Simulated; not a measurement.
# H$_{6}$O$_{2}$Si: what the fields show

```xyz
9

Si   -0.4410   -0.0925    0.2378
O     1.2707   -0.8213    0.0530
H    -0.9963   -1.1494   -0.6863
H    -1.0512   -0.4534    1.5413
O    -0.9124    1.2637   -0.5891
H     1.3871    0.1815    0.5518
H     0.6701    0.9341    1.0323
H     1.6054   -0.9269   -0.8457
H    -1.5324    1.0641   -1.2951
```

A transition-state structure; geometry: PBE0-D4/def2-TZVP.

Theory: RKS PBE0-D4/def2-TZVPP.

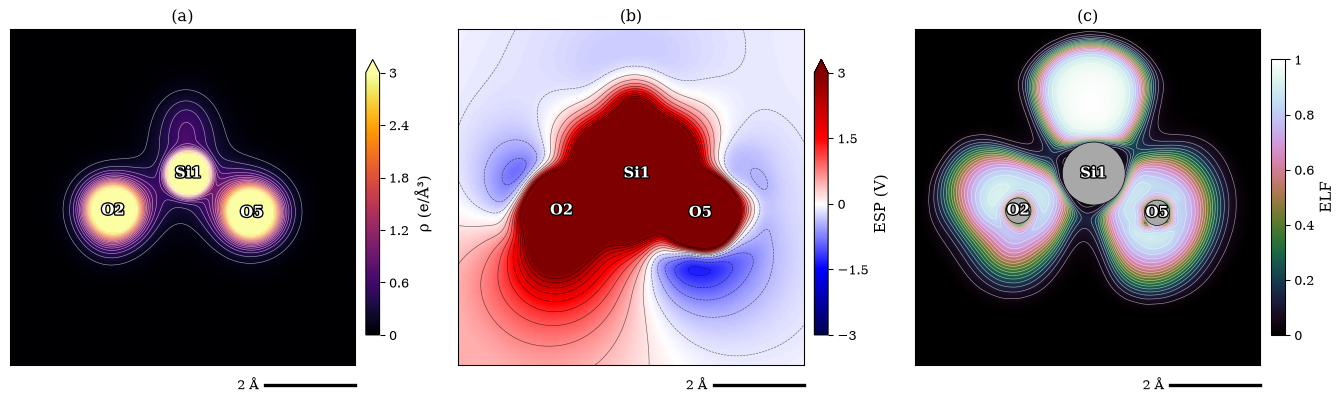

Figure 1. (a) electron density; (b) electrostatic potential; (c) electron localisation function on the plane of atoms O2, Si1 and O5. Grey discs cover the atomic cores in the ELF map.

Q: What does the map show?

A: The section cuts through Si and O sites. Si–O (1.66 Å): the density is about 1.2 e/Å³ at the midpoint; the ELF peaks at about 0.85 between the atoms (a polar covalent bond). Si–O (1.87 Å): the density is about 0.72 e/Å³ at the midpoint; the ELF peaks at about 0.90 between the atoms (a shared but strongly polarised pair). The ELF also peaks beside O5 and O2, away from the bonds: lone-pair regions. In this plane, outside the dense part of the molecule, the potential is most negative (−1.3 V) near O5.

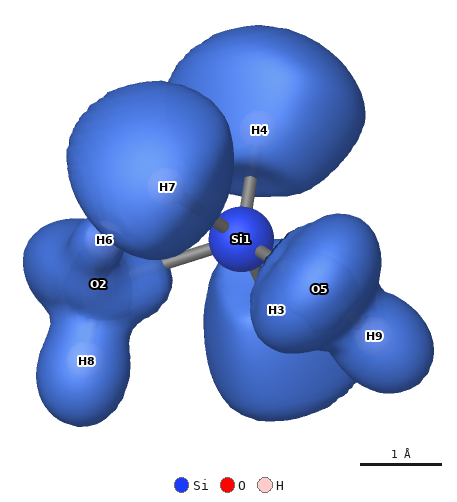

Figure 2. Isosurface of the electron localisation function at 0.75 (blue), seen at a tilt. Only the valence region is drawn (cores and ρ < 0.01 e/Å³ removed).

Q: Describe the localisation domains.

A: The surface consists of two regions around hydrogen nuclei and two joined regions spread over several atoms (H, O), in which their bonds and any lone pairs are merged. Profiles from the grid: O–H (0.96 Å): the ELF climbs to about 1 towards the hydrogen, as it does in any bond to H; an ordinary covalent bond to hydrogen.

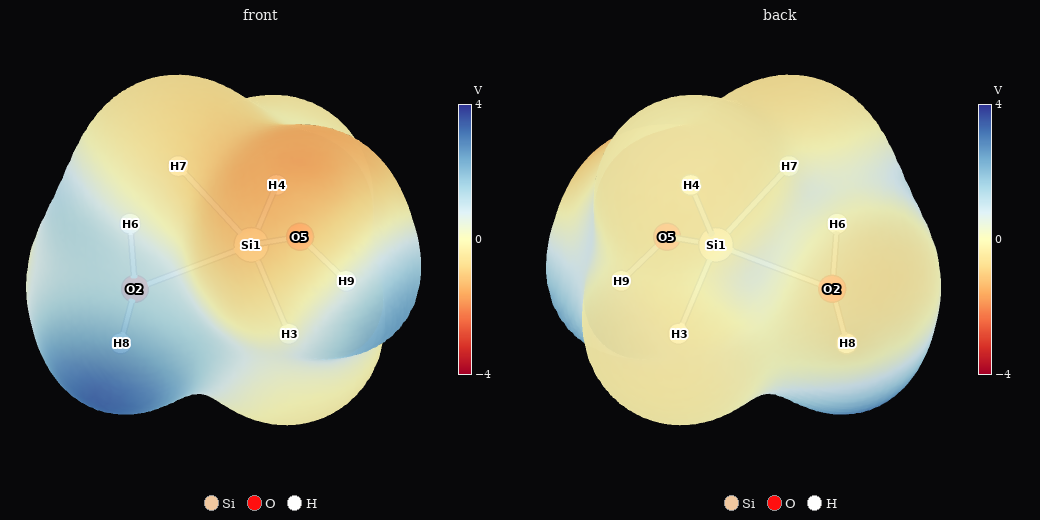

Figure 3. The molecular electrostatic potential painted on the density surface at 0.002 e/bohr³, seen from the front and from behind; the colour scale runs from red (negative) to blue (positive).

Q: Where is the surface potential most negative and most positive?

A: The most negative region (about −1.6 V, or −37 kcal/mol for a unit charge) lies over O5, the most positive (about +3.3 V, or +76 kcal/mol for a unit charge) over H8. O5 is a likely acceptor of a hydrogen bond.

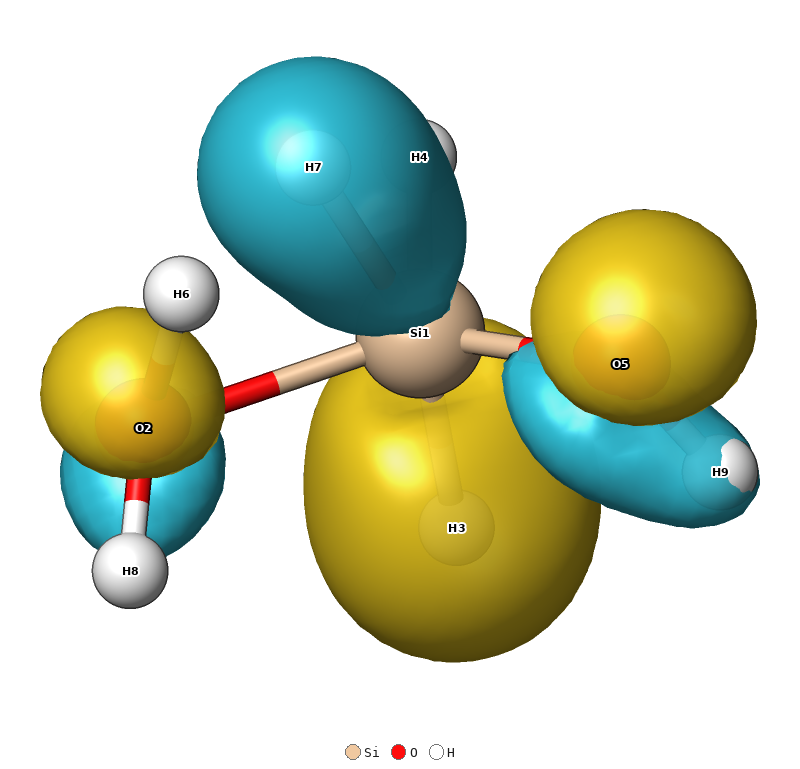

Figure 4. The HOMO−1 at ±0.15 Å⁻³ᐟ² (yellow and cyan are the two phases), seen across its widest extent.

Q: Where does this orbital lie, and at what energy?

A: Its weight (Hirshfeld) is mainly on Si1 (about 25 %), H3 (about 25 %), O5 (about 20 %), O2 (about 10 %) and H7 (about 10 %). Its energy is −8.66 eV.

Time and hardware: the PBE0-D4/def2-TZVPP run behind this (9 atoms in its input) needed 2.4 s (wall time) on 2 threads (processor not recorded). Launch command: `dft run in.yaml --threads 2 --pin off --events-out ev --progress --plain --max-ram 4352MiB`. The program was a development build.
